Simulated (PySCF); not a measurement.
**NMR shielding calculation of C$_{8}$H$_{12}$**

System: C$_{8}$H$_{12}$.
Method: GIAO wB97X-D/def2-SVPD NMR shielding, non-relativistic, gas phase (PySCF 2.14.0).

The geometry comes from this level: GFN2-xTB. It belongs to a series of runs on one base structure; here: wB97X-D/def2-SVPD; grid level 4; aux def2-universal-jkfit. Figures and captions count atoms from 1; the log counts them from 0 in places.

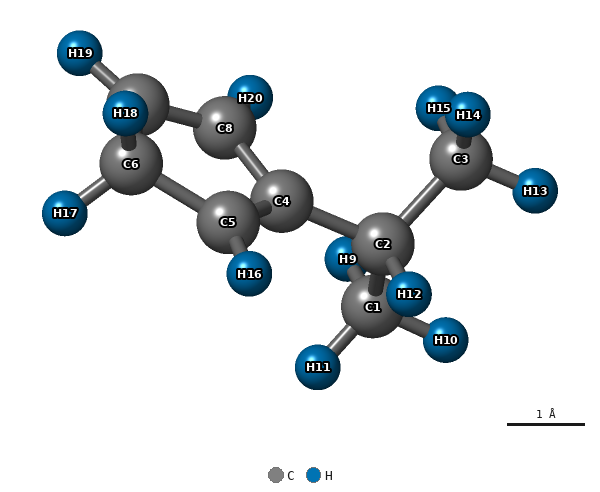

*The structure (ball-and-stick view, seen at a tilt; atoms are numbered from 1 in the order of the input).*

Bond lengths as drawn: C–C 1.34 to 1.53 Å and C–H 1.07 to 1.10 Å.

**The input**
```
{"job": {"kind": "nmr", "xc": "wB97X-D", "basis": "def2-SVPD", "pop": true, "scf": {"aux": "def2-universal-jkfit"}, "grid": 4}, "charge": 0, "multiplicity": 1}
C     -1.617338    -1.385791    -0.623544
C     -1.230517     0.069269    -0.348302
C     -1.952293     0.593030     0.894967
C      0.254108     0.191684    -0.188282
C      1.104446     0.868650    -0.976251
C      2.500044     0.726783    -0.465637
C      2.314756    -0.134177     0.739797
C      1.018644    -0.433846     0.880095
H     -1.338846    -2.020944     0.214041
H     -2.691217    -1.468950    -0.777273
H     -1.109857    -1.750908    -1.513765
H     -1.531515     0.678680    -1.208579
H     -3.030173     0.545035     0.754308
H     -1.671925     1.626231     1.088550
H     -1.694225    -0.001917     1.767664
H      0.857138     1.438998    -1.853210
H      3.156859     0.257559    -1.201892
H      2.943326     1.691988    -0.211083
H      3.129475    -0.441158     1.370202
H      0.583959    -1.039535     1.655158
```

The first line tells a small driver script what to run in PySCF; the rest is the geometry in Å.

Command:
```bash
OMP_NUM_THREADS=1 python <driver script> task.json out
```

**The program's output**
```
final grid: 417360 points
cycle   1  E = -311.6977510780  dE =  1.401e+00  |g| = 3.181e-01  |ddm| = 1.001e+01
cycle   2  E = -311.7186255014  dE = -2.087e-02  |g| = 2.068e-01  |ddm| = 1.543e+00
cycle   3  E = -311.7294269476  dE = -1.080e-02  |g| = 3.463e-02  |ddm| = 6.821e-01
cycle   4  E = -311.7297376407  dE = -3.107e-04  |g| = 1.862e-02  |ddm| = 1.769e-01
cycle   5  E = -311.7298216219  dE = -8.398e-05  |g| = 3.715e-03  |ddm| = 6.256e-02
cycle   6  E = -311.7298260600  dE = -4.438e-06  |g| = 1.059e-03  |ddm| = 1.593e-02
cycle   7  E = -311.7298265826  dE = -5.226e-07  |g| = 4.391e-04  |ddm| = 6.341e-03
cycle   8  E = -311.7298266713  dE = -8.872e-08  |g| = 1.141e-04  |ddm| = 1.967e-03
cycle   9  E = -311.7298266804  dE = -9.143e-09  |g| = 5.070e-05  |ddm| = 6.571e-04
cycle  10  E = -311.7298266816  dE = -1.187e-09  |g| = 1.831e-05  |ddm| = 1.917e-04
cycle  11  E = -311.7298266818  dE = -2.105e-10  |g| = 4.148e-06  |ddm| = 9.058e-05
converged SCF energy = -311.7298266818

GIAO shielding tensors (ppm)
atom      isotropic    diamagn.    paramagn.     s11        s22        s33       span
  0 C      172.348     252.814     -80.467    157.873    166.795    192.375     34.502
  1 C      162.721     277.349    -114.628    156.340    160.303    171.520     15.180
  2 C      172.995     252.182     -79.187    159.527    167.052    192.407     32.880
  3 C       40.280     261.368    -221.088    -63.378     43.078    141.139    204.517
  4 C       70.040     280.387    -210.347    -19.180     74.238    155.063    174.244
  5 C      153.638     261.712    -108.074    144.227    149.999    166.688     22.461
  6 C       60.804     252.546    -191.742    -39.215     56.351    165.277    204.492
  7 C       63.670     254.534    -190.865    -37.756     69.429    159.336    197.092
  8 H       30.790      32.647      -1.857     27.034     29.983     35.354      8.321
  9 H       30.817      22.094       8.723     27.016     28.180     37.254     10.238
 10 H       30.837      32.471      -1.634     26.696     28.915     36.901     10.205
 11 H       29.225      35.119      -5.894     25.729     27.873     34.072      8.343
 12 H       30.815      22.095       8.720     26.966     28.232     37.246     10.280
 13 H       30.820      32.404      -1.584     26.763     28.760     36.939     10.176
 14 H       30.752      32.540      -1.788     26.943     29.923     35.389      8.446
 15 H       25.683      46.601     -20.918     24.207     24.428     28.414      4.207
 16 H       29.043      25.846       3.197     24.655     27.073     35.400     10.745
 17 H       29.037      25.421       3.616     24.618     27.088     35.406     10.788
 18 H       25.273      33.336      -8.063     24.145     24.852     26.823      2.678
 19 H       25.065      41.824     -16.759     22.483     23.379     29.333      6.850
```

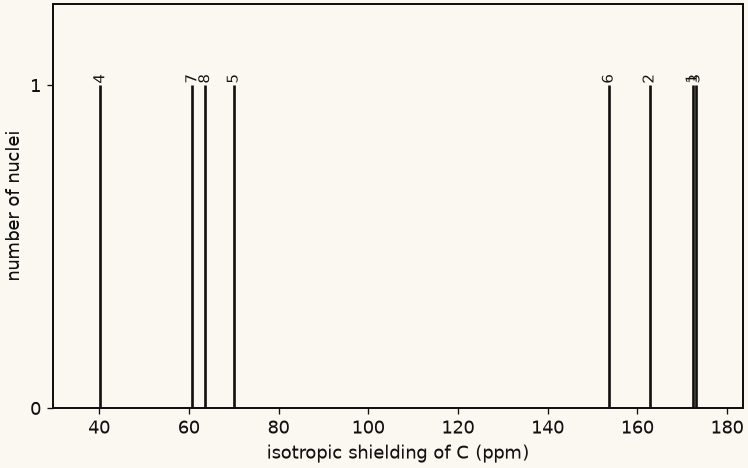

*Isotropic shieldings of the carbon nuclei in this fixed geometry, labelled by atom number; shielding grows to the right, so chemical shift grows to the left.*

The least shielded is C4 (40.3 ppm), the most shielded C3 (173.0 ppm).

**Key numbers**

| quantity | value |
| --- | --- |
| outcome | converged |
| total energy | −311.729827 hartree |
| HOMO | −7.99 eV |
| LUMO | 1.44 eV |
| dipole moment | 0.25 D |
| isotropic shielding, C | 40.3 to 173.0 ppm |
| isotropic shielding, H | 25.1 to 30.8 ppm |
| hardware | 1 CPU thread, shared host |
| wall time | 3.5 min |
| peak memory | 1.1 GiB |

**Notes**

Settings chosen away from the usual ones: wB97X-D/def2-SVPD; grid level 4; aux def2-universal-jkfit.

Hardware used: one thread of Intel Xeon at 2.7 GHz. The machine was shared with other jobs.
